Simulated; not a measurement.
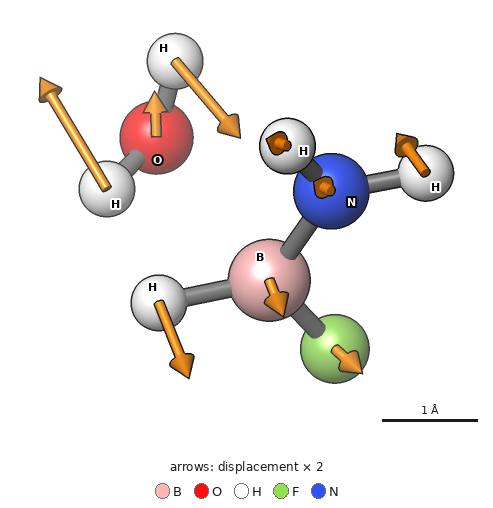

This is a relaxation of BNH₅OF. The starting structure is drawn; orange arrows show the displacements, magnified 2 times. The two geometries are superimposed by the best rigid fit.

A ball-and-stick model, seen from a free direction.

The run was meant to prepare an end point of a later path (reaction) calculation, from a guessed geometry; whether the relaxed structure still is that end point isn't judged here.

Method: RKS B3LYP/def2-SVP.

Input
```yaml
crystal:
  periodic: [false, false, false]
  atoms:
    - { symbol: B, position_ang: [0.004103, 0.39158, -0.437177] }
    - { symbol: O, position_ang: [-0.041487, 0.061172, 2.156339] }
    - { symbol: H, position_ang: [-1.005265, -0.039343, 2.154782] }
    - { symbol: F, position_ang: [1.019681, -0.449466, -0.651591] }
    - { symbol: "N", position_ang: [-1.296114, 0.038652, -0.81674] }
    - { symbol: H, position_ang: [-1.520776, -0.860885, -1.228317] }
    - { symbol: H, position_ang: [-2.068175, 0.692036, -0.786486] }
    - { symbol: H, position_ang: [0.229347, 1.492709, -0.020781] }
    - { symbol: H, position_ang: [0.088586, 0.954345, 1.760572] }
basis:
  gaussian: { orbitals: def2-SVP }
hamiltonian:
  xc: b3lyp
relax:
  f_tol: 0.03
  max_steps: 50
```

Launched with:
```bash
dft run input.yaml --threads 2 --pin off --max-ram 3072MiB --backend cpu --events-out ev --progress --plain --runs-dir out
```

> Atoms of which element are displaced furthest, and by how much?

Hydrogen: up to 0.74 Å, against 0.25 Å for oxygen.

> What did the optimiser do to the structure, and how much energy did it gain?

Over 13 accepted moves (16 points after the start) the energy falls by 0.106 eV. Largest force component: 0.78 eV/Å at the start, 0.014 eV/Å at the end. The line search rejected the trial steps at points 2, 8, 10 of the run, counted from 0. The atom that moves furthest after the best rigid fit is H9 (0.74 Å). By element the largest moves are H 0.74 Å, O 0.25 Å, B 0.24 Å, F 0.23 Å, N 0.17 Å. Near-neighbour distances that change, for instance: O2–H9 0.986 → 0.967 Å, B1–H8 1.199 → 1.206 Å, B1–N5 1.400 → 1.405 Å.

Run time: the B3LYP/def2-SVP relaxation behind this (9 atoms in its input) took 68 s of wall time on 2 threads of Intel Xeon at 2.5 GHz (Skylake/Cascade Lake), with a peak memory of 0.16 GiB. The host was shared, so the time is rough. The program was a development build.
